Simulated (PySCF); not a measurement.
**NMR shielding calculation of C2H7F3OSi2**

System: C2H7F3OSi2.
Method: GIAO PBE0/pcSseg-1 NMR shielding, non-relativistic, gas phase (PySCF 2.14.0).

The geometry comes from this level: PBE0-D3(BJ)/def2-SVP. Figures and captions count atoms from 1; the log counts them from 0 in places.

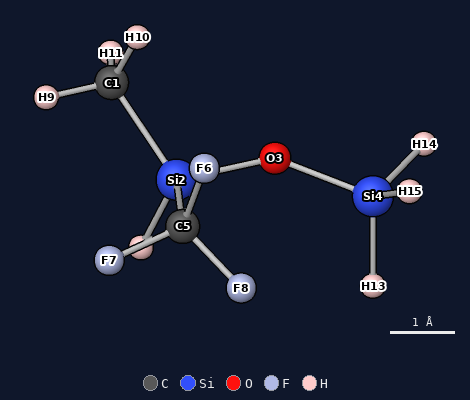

**Figure 1.** The structure (ball-and-stick view, seen at a tilt; atoms are numbered from 1 in the order of the input). Bond lengths as drawn: C–F 1.34 to 1.35 Å, C–H 1.10 Å, C–Si 1.85 to 1.93 Å, H–Si 1.49 Å and O–Si 1.65 to 1.67 Å.

## The input
```
{"job": {"kind": "nmr", "xc": "PBE0", "basis": "pcSseg-1"}, "charge": 0, "multiplicity": 1}
C     -1.176342     1.866406    -0.612950
Si    -0.420782     0.175309    -0.659044
O      1.161429     0.222078    -0.189927
Si     2.435583    -0.719251     0.327741
C     -1.314311    -0.963452     0.620532
F     -1.401308    -0.390882     1.832779
F     -2.562151    -1.282727     0.243396
F     -0.641047    -2.119192     0.783315
H     -2.231365     1.828178    -0.925598
H     -1.129712     2.277586     0.406744
H     -0.640306     2.550252    -1.288455
H     -0.561386    -0.498502    -1.980981
H      2.541081    -1.947615    -0.514100
H      3.678605     0.090028     0.192221
H      2.239784    -1.104895     1.754364
```

The first line tells a small driver script what to run in PySCF; the rest is the geometry in Å.

Hardware: 1 CPU thread, shared host.

Run as:
```bash
OMP_NUM_THREADS=1 python <driver script> task.json out
```

## The program's output
```
coarse grid: 14104 points
cycle   1  E = -1033.2099245693  dE =  8.604e-01  |g| = 1.109e+00  |ddm| = 3.418e+00
cycle   2  E = -1032.8670620215  dE =  3.429e-01  |g| = 1.789e+00  |ddm| = 1.785e+00
cycle   3  E = -1033.4174845971  dE = -5.504e-01  |g| = 1.477e-01  |ddm| = 1.279e+00
cycle   4  E = -1033.4207781016  dE = -3.294e-03  |g| = 7.921e-02  |ddm| = 1.622e-01
cycle   5  E = -1033.4218546463  dE = -1.077e-03  |g| = 1.183e-02  |ddm| = 5.082e-02
cycle   6  E = -1033.4218768409  dE = -2.219e-05  |g| = 3.722e-03  |ddm| = 9.628e-03
cycle   7  E = -1033.4218798293  dE = -2.988e-06  |g| = 6.500e-04  |ddm| = 3.159e-03
final grid: 129896 points
cycle   8  E = -1033.4967778539  dE = -3.272e-05  |g| = 9.251e-03  |ddm| = 1.693e-02
cycle   9  E = -1033.4967594995  dE =  1.835e-05  |g| = 1.379e-02  |ddm| = 1.425e-02
cycle  10  E = -1033.4967937780  dE = -3.428e-05  |g| = 1.165e-03  |ddm| = 8.848e-03
cycle  11  E = -1033.4967940398  dE = -2.618e-07  |g| = 2.989e-04  |ddm| = 1.033e-03
cycle  12  E = -1033.4967940548  dE = -1.504e-08  |g| = 8.440e-05  |ddm| = 2.130e-04
cycle  13  E = -1033.4967940557  dE = -8.727e-10  |g| = 2.699e-05  |ddm| = 5.640e-05
```

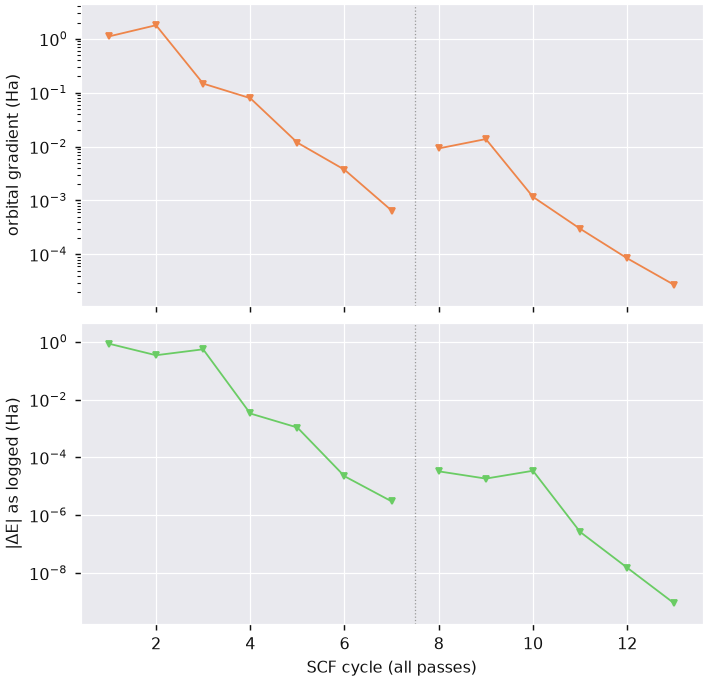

**Figure 2.** Convergence of the self-consistent field: orbital gradient and size of the energy change against the SCF cycle. The dotted line marks the change from a coarse to the final integration grid. The first 7 cycles use a coarse grid, the final grid takes over at cycle 8, and the field converges after 13 cycles in all.

```
converged SCF energy = -1033.4967940557

GIAO shielding tensors (ppm)
atom      isotropic    diamagn.    paramagn.     s11        s22        s33       span
  0 C      188.476     256.026     -67.549    178.444    191.265    195.721     17.277
  1 Si     364.076     880.480    -516.405    300.147    380.995    411.085    110.937
  2 O      320.166     400.509     -80.342    280.954    331.963    347.582     66.628
  3 Si     385.261     878.262    -493.001    341.832    352.089    461.862    120.030
  4 C       51.344     253.061    -201.716     47.750     51.970     54.312      6.562
  5 F      259.779     475.857    -216.078    162.679    280.335    336.322    173.644
  6 F      261.337     473.177    -211.840    165.302    284.899    333.809    168.508
  7 F      257.973     475.898    -217.924    159.444    280.121    334.354    174.910
  8 H       31.142      28.873       2.269     26.480     28.566     38.379     11.899
  9 H       30.583      31.029      -0.446     26.275     28.855     36.619     10.343
 10 H       30.683      29.314       1.369     26.276     27.883     37.891     11.616
 11 H       26.437      29.241      -2.804     23.644     24.569     31.098      7.454
 12 H       26.187      28.476      -2.288     23.119     24.528     30.914      7.795
 13 H       26.294      27.870      -1.577     22.788     24.476     31.617      8.829
 14 H       26.150      29.056      -2.906     22.599     25.244     30.606      8.006
```

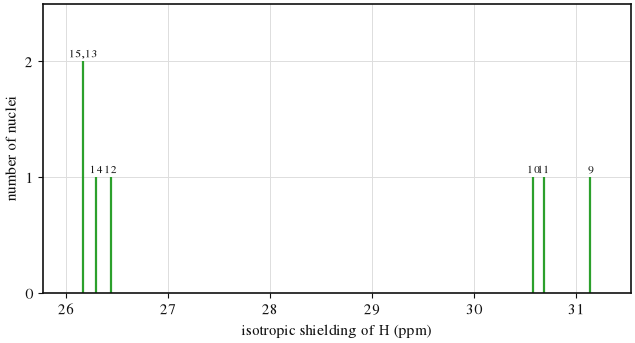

**Figure 3.** Isotropic shieldings of the hydrogen nuclei in this fixed geometry, labelled by atom number; shielding grows to the right, so chemical shift grows to the left. The least shielded is H15 (26.1 ppm), the most shielded H9 (31.1 ppm).

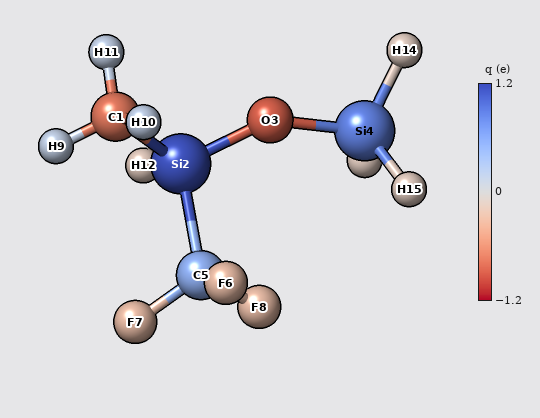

**Figure 4.** IAO charges, as the colour of each atom (ball-and-stick view, seen at a tilt; atoms are numbered from 1 in the order of the input). By element: C −0.74 to +0.52, Si +0.85 to +1.13, O −0.87, F −0.29 to −0.28 and H −0.14 to +0.17 e.

## Summary

- outcome: converged
- total energy: −1033.496794 hartree
- HOMO: −8.79 eV
- LUMO: 0.03 eV
- dipole moment: 2.04 D
- isotropic shielding, C: 51.3 to 188.5 ppm
- isotropic shielding, Si: 364.1 to 385.3 ppm
- isotropic shielding, O: 320.2 ppm
- isotropic shielding, F: 258.0 to 261.3 ppm
- isotropic shielding, H: 26.1 to 31.1 ppm
- wall time: 28 s
- peak memory: 0.95 GiB

Hardware used: one thread of Arm Neoverse V2. The machine was shared with other jobs.
